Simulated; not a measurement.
**Sr2TlO2: single-point calculation**

Sr2TlO2 (I4/mmm, 5 atoms in the cell), computed with DFT PBE, scalar-relativistic, plane waves, PAW, no spin polarisation.

The structure was built on a prototype by a generator; it need not be a known phase. It belongs to a series of runs on one base structure; here: ThCr2Si2 type (I4/mmm, No. 139). Figures and captions count atoms from 1; the log counts them from 0 in places.

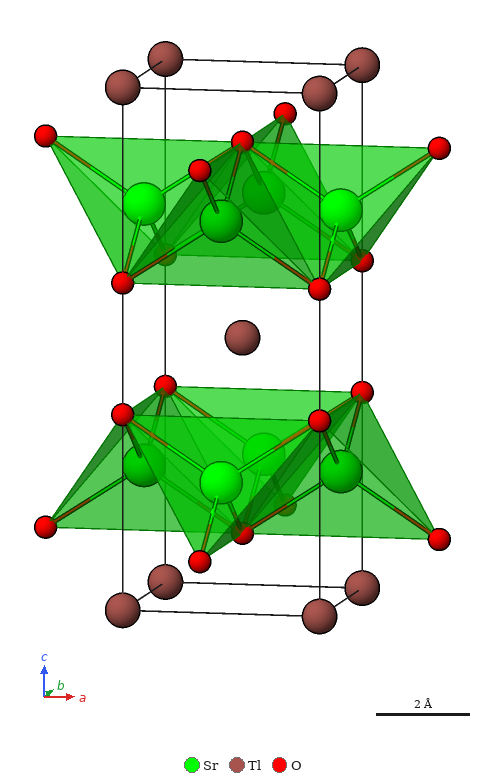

*The input geometry (polyhedral view of the cell 2 times as large as that of the calculation, set on its symmetry axes, seen slightly off an axis; polyhedra are completed across the faces of the cell). An atom can appear more than once, as a periodic image.*

Input:
```yaml
crystal:
  lattice:
    - [-2.1693675164, 2.1693675164, 5.6919048698]
    - [2.1693675164, -2.1693675164, 5.6919048698]
    - [2.1693675164, 2.1693675164, -5.6919048698]
  atoms:
    - { symbol: Sr, position: [0.25, 0.75, 0.5] }
    - { symbol: Sr, position: [0.75, 0.25, 0.5] }
    - { symbol: Tl, position: [0.0, 0.0, 0.0] }
    - { symbol: O, position: [0.626, 0.626, 0.0] }
    - { symbol: O, position: [0.374, 0.374, 0.0] }
basis:
  ecutwfc: 420
kpoints:
  mp_grid: { grid: [6, 6, 6] }
hamiltonian:
  xc: pbe
scf:
  occupations: { method: gaussian, width: 0.1 }
  lower_state_search: "off"
output:
  forces: true
  stress: true
  eigenvalues: true
```

Launch command:
```bash
dft run input.yaml --threads 1 --pin off --max-ram 2560MiB --backend cpu --events-out ev --progress --plain --runs-dir out
```

Log:
```
basis.fft_grid_basis auto: the FFT boxes are laid along the combinations [[1, 0, 1], [0, 1, 1], [0, 0, 1]] of the cell's own vectors, 4.339, 4.339 and 6.466 Å long. The dense box has 30×30×45 points. Along the cell's own vectors, as sized, it would have 45×45×45, 2.25 times as many. Of the 16 symmetry operations that the crystal satisfies within crystal.symmetry.tolerance (time reversal apart; of a slab, those that keep its plane) the dense box along the cell's own vectors carries 16, and the one as laid loses 12 of those. basis.fft_grid_basis: typed keeps the cell's own vectors: state it where this run's energies or levels are differenced outside the engine with another run's, or held beside a run that keeps those vectors.
Engine: dft, aarch64-unknown-linux-gnu
Pseudopotentials: kind: paw
Pseudopotential: Sr, paw, valence charge 10, recommended cutoff 420 eV (normal), Sr.paw
Pseudopotential: Tl, paw, valence charge 13, recommended cutoff 420 eV (normal), Tl.paw
Pseudopotential: O, paw, valence charge 6, recommended cutoff 420 eV (normal), O.paw
Functional definition: PBE
  parameter kappa = 0.804
  parameter beta = 0.06672455060314922
  exchange = pbe_x(kappa = kappa, mu = beta*pi^2/3)
  correlation = pbe_c(beta = beta)
Crystal: 5 atoms, lattice volume = 107.148 Å³
Basis set: ecut = 420 eV, 2067 PW (Γ), FFT grids on a1+a3, a2+a3, a3, exchange–correlation on 60×60×90 points (8 copies of the dense FFT grid, shifted against one another)
Bands: 28, of which v1, the nominal top of the filled ones, is band 23 counted from 1 (22 counted from 0)
Symmetry: 16 space group operations
Space group: I4/mmm (ITA 139), of the structure as read, at distance tolerance 4.7e-5 Å
k-points: 30 of 216
Non-local potential: Sr, projectors of the file, l = 0: 3, l = 1: 2, l = 2: 2
Non-local potential: Tl, projectors of the file, l = 0: 2, l = 1: 2, l = 2: 2, l = 3: 1
Non-local potential: O, projectors of the file, l = 0: 2, l = 1: 2, l = 2: 1
PAW form: soft (Blöchl's): semilocal exchange-correlation on the pseudo side does not see the compensation charge
PAW one-centre angular grid: Sr, 110 points (default); XC on 64 Gauss nodes
PAW one-centre angular grid: Tl, 590 points (default); XC on 64 Gauss nodes
PAW one-centre angular grid: O, 110 points (default); XC on 64 Gauss nodes
Initial density: superposition of atomic densities (neutral atoms: chi_scale 0, normalization atom), corrected by the library's trained network
Initial wavefunctions: pseudopotential atomic-orbital guess
Functional: x = pbe(κ = 0.804, μ = 0.2195149727645171), c = pbe(β = 0.06672455060314922)
SCF iter   1: F=—  HF=-19668.218510 eV  |F-HF|=—  |Δ(HF+E_count)|=         —  Δρ=3.48e-3  dr2=2.51e-2  ethr=1.77e-3  ⟨swp⟩=10.2  Hψ=5301  notcnv=0
preconditioner: auto → Kerker (q_TF=auto, 2.361 Å⁻¹)  [metal: Δε(μ)=0.034 eV  Ē_g=13.172 eV  σ=0.100 eV  W_gap=0.19  n_scr=32 (ndim 8)  ℏωp=23.0 eV  f_vac=0.005  D(μ)=4.02/eV (n_scr^D=32)]
SCF iter   2: F=—  HF=-19668.216176 eV  |F-HF|=—  |Δ(HF+E_count)|=   2.33e-3  Δρ=1.72e-3  dr2=9.86e-3  ethr=5.57e-5  ⟨swp⟩=1.7  Hψ=1264  notcnv=0  defer=1
SCF iter   3: F=—  HF=-19668.214108 eV  |F-HF|=—  |Δ(HF+E_count)|=   2.07e-3  Δρ=6.59e-4  dr2=2.21e-3  ethr=2.19e-5  ⟨swp⟩=2.0  Hψ=982  notcnv=0  defer=1
SCF iter   4: F=—  HF=-19668.213411 eV  |F-HF|=—  |Δ(HF+E_count)|=   6.97e-4  Δρ=2.30e-4  dr2=1.59e-4  ethr=4.90e-6  ⟨swp⟩=2.0  Hψ=1034  notcnv=0  defer=2
SCF iter   5: F=—  HF=-19668.213400 eV  |F-HF|=—  |Δ(HF+E_count)|=   1.13e-5  Δρ=7.29e-5  dr2=9.81e-6  ethr=3.52e-7  ⟨swp⟩=2.1  Hψ=1182  notcnv=0  defer=3
SCF iter   6: F=—  HF=-19668.213382 eV  |F-HF|=—  |Δ(HF+E_count)|=   1.83e-5  Δρ=2.11e-5  dr2=6.93e-7  ethr=2.18e-8  ⟨swp⟩=2.0  Hψ=1261  notcnv=0  defer=3
SCF iter   7: F=-19668.213382 eV  HF=-19668.213382 eV  |F-HF|=1.77e-9  |Δ(HF+E_count)|=   7.61e-7  Δρ=6.46e-6  dr2=7.50e-8  ethr=2.22e-10  ⟨swp⟩=10.5  Hψ=4724  notcnv=0
SCF 1 converged in 7 iterations: F = -19668.213382 eV  dr2 = 7.50e-8
  greatest PAW one-centre occupation: 0.987 electrons in one spin orbital (limit 2), on the Sr atom at site 1 (counted from 0), in its partial waves of l = 0
SCF converged after 7 iterations
Free energy (F): -19668.213382 eV
Harris-Foulkes:  -19668.213382 eV  (|F-HF|=1.77e-9)
Internal energy: -19668.193114 eV  (E = F + TS)
E sigma→0 (E₀):  -19668.203248 eV
Entropy (-TS):   -0.020269 eV (-4.054 meV/atom)
Fermi energy:    8.998767 eV
--- Per-component energies (eV) ---
  E_band       = -174.580363
  E_kinetic    = 1173.583642
  E_local      = -2813.611047  (includes V_loc(G=0)·N_el)
  E_nonlocal   = 817.049083
  E_hartree    = 863.765860
  E_xc         = -727.285432
  E_vxc        = -657.451919  (∫ρ·V_xc dr)
  E_paw        = -15866.864002  (= ΣΔE_a)
  E_vpaw       = -421.684033  (= ΣTr[D̂ρ^β])
  E_aug_tail   = 0.004728  (compensation charges beyond the density's cutoff)
  E_ewald      = -3114.835945
  E_smearing   = -0.020269  (= −TS)
  E_closure    = -0.000000  (closes the sum)
  Σ components = -19668.213382   (vs F -19668.213382, Δ=0.00e0)
--- Forces (eV/Å), atoms counted from 1 ---
  atom   1  Sr     0.00000000     0.00000000     0.00000000
  atom   2  Sr    -0.00000000     0.00000000     0.00000000
  atom   3  Tl    -0.00000000     0.00000000    -0.00000000
  atom   4  O      0.00000000    -0.00000000     2.37304732
  atom   5  O     -0.00000000    -0.00000000    -2.37304732
  max |Σ_I F_I| component: 8.88e-16 eV/Å
--- Stress (GPa, compression-positive) ---
        2.801561      -0.000000       0.000000
       -0.000000       2.801561      -0.000000
        0.000000       0.000000      -3.157401
  P = ⅓ Tr σ = 0.8152 GPa (8.152 kbar)
--- Band table (eV; the first three rows and the last of 30) ---
  k-point 0: bands = ["-26.5613", "-26.0899", "-9.2617", "-9.2617", "-9.2478", "-8.0273", "-7.7897", "-7.7447", "-7.7447", "-6.7992", "-2.9285", "-2.8649", "-2.8514", "-2.8514", "-2.8130", "2.3115", "5.7058", "5.8405", "5.8405", "5.9622", "6.9475", "6.9475", "9.4991", "10.2207", "11.3999", "12.3277", "12.3277", "13.3629"]
  k-point 1: bands = ["-26.5018", "-26.1480", "-9.6087", "-8.9156", "-8.8722", "-8.6910", "-8.0985", "-7.6950", "-7.2945", "-6.7828", "-2.9064", "-2.8596", "-2.8526", "-2.8515", "-2.8230", "2.3381", "5.7619", "5.9657", "6.3269", "6.5119", "6.7944", "6.8790", "9.2006", "10.2859", "11.2809", "11.8442", "11.9397", "13.7909"]
  k-point 2: bands = ["-26.3794", "-26.2612", "-9.9401", "-9.6816", "-8.5275", "-8.2357", "-8.0183", "-7.5940", "-7.1294", "-6.8450", "-2.8777", "-2.8607", "-2.8532", "-2.8342", "-2.8319", "2.6971", "6.1361", "6.1906", "6.3718", "6.3901", "6.7140", "7.2536", "8.6065", "9.8649", "10.9469", "11.2998", "12.7665", "12.9906"]
  k-point 29: bands = ["-26.5610", "-26.0899", "-9.3202", "-9.2599", "-9.2599", "-8.0207", "-7.7456", "-7.7456", "-7.6135", "-6.9134", "-2.9411", "-2.8644", "-2.8644", "-2.8484", "-2.8127", "2.3231", "6.2014", "6.2378", "6.2378", "6.2924", "6.6003", "6.6003", "8.1867", "10.2137", "11.0675", "12.2095", "12.4565", "12.4565"]
```

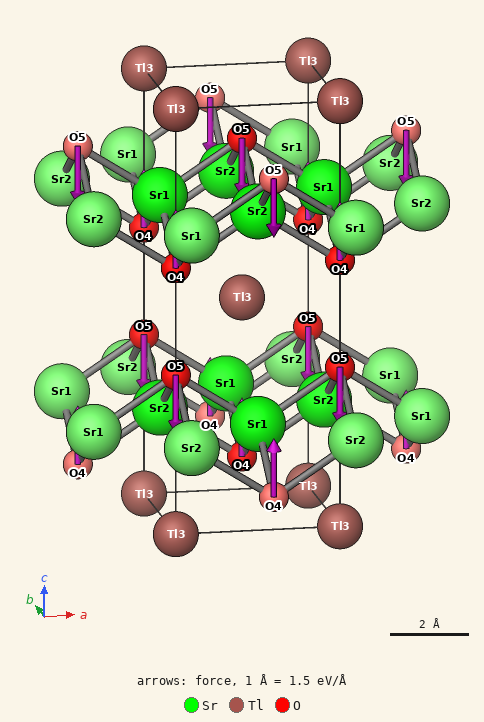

*Forces on the atoms as pink arrows (ball-and-stick view of the cell 2 times as large as that of the calculation, set on its symmetry axes, seen slightly off an axis; neighbours outside the cell are drawn fainter; atoms are numbered from 1 in the order of the input).*

The largest act on O4, O5 (2.37 eV/Å). The geometry is not a stationary point of this energy.

Summary:

```csv
quantity,value
outcome,converged
space group (tolerance 0.01 Å),I4/mmm (139)
electrons treated,45
free energy,−19668.2134 eV
Fermi energy,8.999 eV
gap on the k-point mesh,none (metallic)
pressure,0.82 GPa
largest force (length of the vector),2.373 eV/Å
hardware,"1 thread of Arm Neoverse V1, 24 GiB of memory available, shared host"
wall time,5.3 s
peak memory,0.37 GiB
```

Notes:

Spin–orbit coupling is left out, which matters for Tl. The cell holds an odd number of electrons but the run has no spin polarisation, so a band is left half filled.
